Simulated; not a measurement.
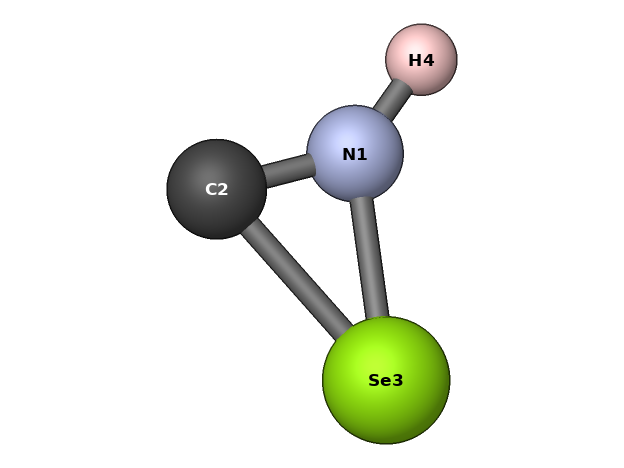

The questions are on Mulliken charges. The computed structure is the end point of a PBE0-D4/def2-TZVP optimisation. No frequency run is at hand to confirm it as a minimum. Properties computed with RKS PBE0-D4/def2-TZVP.

Give the Mulliken charges atom by atom.

```csv
atom,value (e)
N1,−0.09
C2,−0.11
Se3,−0.08
H4,0.29
```

Mulliken values depend strongly on the basis set and can even reverse the polarity of a bond.

The PBE0-D4/def2-TZVP run behind this (4 atoms in its input) took 17 s (wall time) on 2 threads of Arm Neoverse V1. The host was shared, so the time is rough. The program was a development build.
